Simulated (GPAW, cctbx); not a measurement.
## TiRh3: deformation density and structure factors from DFT

Aim: compute the bonding part of the density of TiRh3, find which reflections carry it, and see how it biases an ordinary refinement.

The structure was built from the Cu3Au structure type, with a starting volume within about 10 % of a database entry's, and then relaxed; it need not be the stable form. All numbers below are calculated.

**1. Relax the structure**

The density hangs on the geometry, so cell and atoms are relaxed first, with the symmetry held. The cutoff is set higher than for the density because stress converges slowly with plane waves.

Settings: GPAW 26.7.0, PBE, 570 eV, 5×5×5 k-points, Fermi–Dirac width 0.1 eV, BFGS to 0.03 eV/Å.

```text
cell
1.0
     3.731242905    0.000000000    0.000000000
     0.000000000    3.731242905    0.000000000
     0.000000000    0.000000000    3.731242905
Ti Rh
1 3
Direct
0.000000000 0.000000000 0.000000000
0.000000000 0.500000000 0.500000000
0.500000000 0.000000000 0.500000000
0.500000000 0.500000000 0.000000000
```

```console
$ OMP_NUM_THREADS=1 mpirun -n 4 gpaw python run.py > gpaw.log
```

```text
BFGS:    0      -30.731243        2.312096
BFGS:    1      -30.930656        1.670761
BFGS:    2      -31.171885        0.190421
BFGS:    3      -31.176223        0.018852
cell  3.8546 3.8546 3.8546  90.00 90.00 90.00
volume 57.273 A^3, largest force 0.000 eV/A, largest stress 0.21 GPa
```

After 3 steps the volume has changed by +10.3 % and the energy by -0.445 eV; the largest stress left is 0.21 GPa. It took 50 s on 4 cores of Arm Neoverse N1 (shared host), peak memory 0.75 GiB.

Relaxed structure: Pm-3m (no. 221), a = 3.8546 Å, b = 3.8546 Å, c = 3.8546 Å, α = 90.00°, β = 90.00°, γ = 90.00°.

| atom | mult. | x | y | z |
| --- | --- | --- | --- | --- |
| Rh1 | 3 | 0 | 1/2 | 1/2 |
| Ti1 | 1 | 0 | 0 | 0 |

**2. The all-electron density**

X-rays see the whole electron density, so the PAW density is rebuilt with its core regions. Subtracting spherical free atoms from the same code cancels the cores and leaves the deformation density Δρ, the part due to bonding.

Settings: PBE, 450 eV, 6×6×6 k-points, Fermi–Dirac width 0.1 eV; primitive cell of 4 atoms.

```console
$ OMP_NUM_THREADS=1 mpirun -n 4 gpaw python run.py > gpaw.log
```

```text
|iter:   1|       0s |  -33.920233 | +0.16 |       |
|iter:   2|       1s |  -32.928929 | -1.69 | -1.03 |
|iter:   3|       2s |  -31.464613 | -1.33 | -1.13 |
...
|iter:  10|       7s |  -31.043538c| -6.62 | -4.68c|
|iter:  11|       8s |  -31.043538c| -7.35 | -5.36c|
|iter:  12|       9s |  -31.043538c| -7.70c| -5.82c|
```

```text
grid (40, 40, 40)  electrons 157.000  moved by bonding 1.116 e
deformation density beyond 0.5 A of the nuclei: max 0.186, min -0.300 e/A^3
atom        x       y       z   Voronoi charge  moment
Rh1    0.0000  0.5000  0.5000     -0.001       0.00
Rh2    0.5000  0.0000  0.5000     -0.001       0.00
Rh3    0.5000  0.5000  0.0000     -0.001       0.00
Ti4    0.0000  0.0000  0.0000      0.002       0.00
mean inner potential of superposed free atoms 29.781 V
total magnetic moment 0.000 muB
```

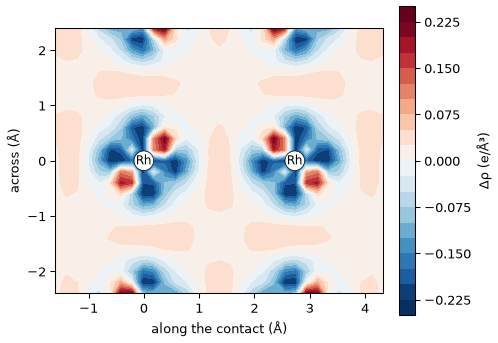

Deformation density in a plane through the shortest contact of the Rh atom at the origin; red gains electrons, blue loses them.

Hardly any net charge crosses the Voronoi midplanes, which need not mean no transfer: free-atom tails already reach into the neighbours' cells. Along the shortest contact from the Rh atom at the map's origin, Rh–Rh at 2.73 Å, Δρ is +0.04 e/Å³ at the midpoint: little piles up between the atoms, as is usual in a metallic crystal, which this run finds. At the midpoints of other shortest contacts it is +0.04 (Rh–Ti, 2.73 Å) e/Å³. Point values carry grid noise of about 0.01 e/Å³. The run needed 12 iterations, 22 s.

**3. Structure factors**

The Fourier components of Δρ, added to those of the free atoms, give the static X-ray structure factors; the Mott–Bethe relation turns them into the Fourier components V of the potential that fast electrons feel.

```text
static structure factors of the conventional cell: F in electrons, V (Mott-Bethe) in volts
   h  k  l      d  |F| table  |F| free   |F| DFT   change   |V| free  |V| DFT  change %
   0  1  0  3.8546    21.860    21.825    21.740   -0.085     1.397    1.498      7.2
   0  1  1  2.7256    20.495    20.486    20.464   -0.021     1.495    1.508      0.8
   1  1  1  2.2255   119.313   119.113   118.462   -0.651    15.017   15.275      1.7
   0  2  0  1.9273   112.571   112.442   111.848   -0.593    13.246   13.423      1.3
   0  2  1  1.7238    17.710    17.717    17.723    0.006     1.256    1.255     -0.1
   1  2  1  1.5736    17.088    17.098    17.021   -0.078     1.170    1.185      1.3
   0  2  2  1.3628    94.552    94.641    94.626   -0.015     9.269    9.271      0.0
   1  2  2  1.2849    15.696    15.719    15.658   -0.062     0.962    0.970      0.8
   0  3  0  1.2849    15.696    15.719    15.658   -0.061     0.962    0.970      0.8
   0  3  1  1.2189    15.338    15.364    15.413    0.049     0.908    0.902     -0.6
   1  3  1  1.1622    86.124    86.295    86.393    0.098     7.643    7.633     -0.1
   2  2  2  1.1127    83.890    84.072    84.163    0.091     7.227    7.218     -0.1
   0  3  2  1.0691    14.459    14.483    14.529    0.046     0.779    0.775     -0.5
   1  3  2  1.0302    14.213    14.235    14.302    0.067     0.744    0.739     -0.8
```

The largest X-ray change is -0.65 e on 111, 0.5 % of |F|. For electrons V goes as (Z − F)/g², so a change of F counts against Z − F, which is small at low angle and wherever the atoms' terms cancel: |V| of 010 moves by +7.2 % (1.40 to 1.50 V) against -0.4 % in |F|. The tabulated Hartree–Fock atoms differ from the free DFT atoms by up to 0.20 e, so the choice of reference atom matters too.

**4. The functional ladder**

The same geometry is run with other functionals, to see whether the bonding signal is larger than the spread between approximations. Free atoms are LDA for LDA and PBE otherwise; meta-GGAs and hybrids keep PBE cores. Any other changed setting is in the row's label.

```
                 run  ΔF 111 (e)  ΔF 020 (e)  ΔF 131 (e)  q(Rh) (e)  moved (e)  time
                 PBE      -0.651      -0.593      +0.098     -0.001      1.116  22 s
                 LDA      -0.643      -0.601      +0.084     -0.002      1.089  18 s
                SCAN      -0.704      -0.666      +0.100     -0.025      1.249  35 s
PBE 150 eV (unsound)      -0.881      -0.842      -0.120     -0.034      1.353  10 s
```

At the base's settings ΔF(111) spans -0.704 to -0.643 e, a spread of 9 % of the PBE value; over the three listed reflections the spread is at most 16 %, so sign and size hold across the functionals. The run marked unsound (cutoff far too low) misses ΔF(111) by 0.230 e. Times are from shared hosts.

**5. Refining ordinary atoms against data with bonding**

Routine crystallography fits spherical atoms. To see the bias, intensities are simulated from tabulated atoms plus the DFT change ΔF, so that bonding alone can misfit (2600 reflections of the full sphere, merged to the counts below, to 0.45 Å, 1.5 % proportional noise plus counting noise, assumed isotropic U as listed, Δρ smeared by the mean U) and refined with cctbx over different ranges.

| range | data | R1 | GooF | U Rh1 (true 0.0075) | U Ti1 (true 0.0097) | largest shift (Å) | Δρ max, min (e/Å³) |
| --- | --- | --- | --- | --- | --- | --- | --- |
| all data | 95 | 0.0035 | 1.25 | 0.0075 | 0.0097 | 0.0000 | 0.33, -0.30 |
| low resolution, d > 0.84 | 22 | 0.0024 | 1.31 | 0.0073 | 0.0096 | 0.0000 | 0.10, -0.20 |
| high order, d < 0.75 | 67 | 0.0035 | 1.14 | 0.0075 | 0.0097 | 0.0000 | 0.37, -0.15 |
| occupancies free, d > 0.7 | 33 | 0.0026 | 1.30 | 0.0073 | 0.0096 | 0.0000 | 0.11, -0.15 |

With all data GooF is 1.25, diluted by the many high-angle data; the misfit shows at low resolution; the top residual peak lies 1.93 Å from Rh and 1.93 Å from Rh. No U is off by more than 3 s.u. at low resolution. Symmetry fixes every coordinate, so the shifts are zero by construction. With Rh1 held at 1 and the scale free, the other occupancies refine to Ti1 0.999(0.004), within three s.u. of full.

**6. Answer**

Bonding moves 1.12 e in the primitive cell of TiRh3 and changes the structure factors of the conventional cell in the table above by at most 0.65 e (111, 0.5 %). The shortest bond, Rh–Rh, has Δρ = +0.04 e/Å³ at its midpoint, with no localised bond charge. At the base's settings ΔF(111) spans -0.704 to -0.643 e, a spread of 9 % of the PBE value; over the three listed reflections the spread is at most 16 %, so sign and size hold across the functionals. With all data GooF is 1.25, diluted by the many high-angle data. Limits: static density, frozen cores, no spin–orbit coupling.

[Outputs are excerpts: Python notices, other lines and further rows are left out; steps that failed or that the build refused (PBEsol, TPSS) are not shown.]

[Logs are printed without paths, hosts, clocks, repeated set-up lines and the standing remarks that a program may print on its own settings, such as how far it seeks lower states.]
